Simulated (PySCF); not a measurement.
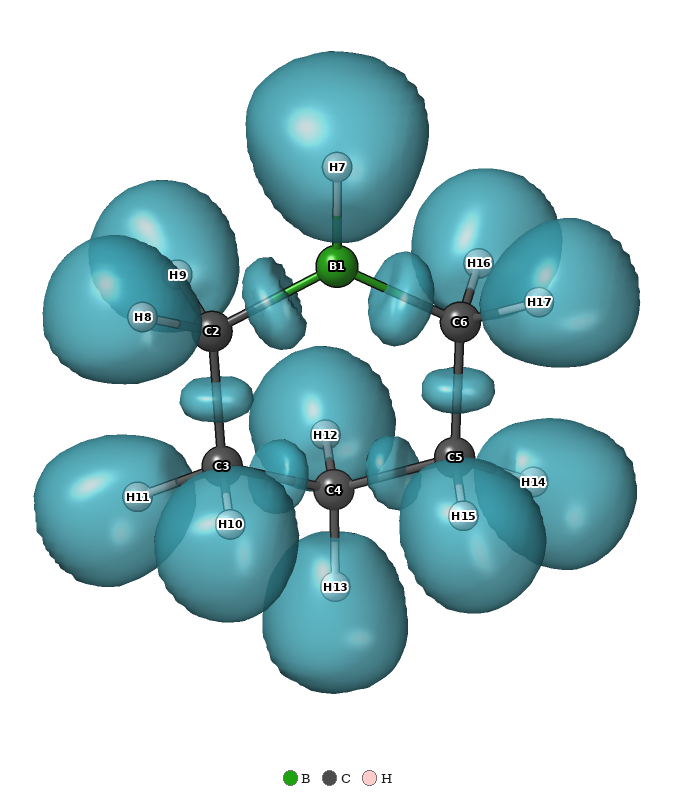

Figure. C5H11B. Isosurface of the ELF at 0.85 (cyan), seen at a tilt. Only the valence region is drawn (cores and ρ < 0.01 e/Å³ removed).

Geometry: PBE0-D3(BJ)/def2-SVP.

Method: B3LYP/def2-SVPD, SCF density, gas phase (PySCF 2.14.0).

```xyz
17

B     0.1368    1.5725    0.7510
C    -1.1287    0.6598    0.6335
C    -0.8459   -0.8328    0.4486
C     0.3514   -1.0878   -0.4638
C     1.6345   -0.4651    0.0810
C     1.5216    1.0526    0.2411
H     0.0211    2.7240    1.1207
H    -1.8637    0.8560    1.4322
H    -1.6208    1.0689   -0.2779
H    -0.6368   -1.2853    1.4345
H    -1.7354   -1.3581    0.0627
H     0.1412   -0.6747   -1.4684
H     0.4911   -2.1719   -0.6052
H     2.4886   -0.7315   -0.5637
H     1.8520   -0.9168    1.0654
H     1.5949    1.5458   -0.7548
H     2.3666    1.4835    0.8040
```

### Where are the electrons localised?

At this value the surface marks out two regions between bonded B–C atoms (shared pairs), four regions between bonded C–C atoms (shared pairs) and eleven regions around hydrogen nuclei.

Values along some short contacts:
C–C (1.53 Å): the ELF peaks at about 0.95 between the atoms, as expected for a covalent bond. C–B (1.56 Å): the ELF peaks at about 1 between the atoms: a shared electron pair.

The TDDFT B3LYP/def2-SVPD run behind this (17 atoms in its input) took 32 s of wall time on one thread of Arm Neoverse V2, with a peak memory of 0.85 GiB. The host was shared, so the time is rough.
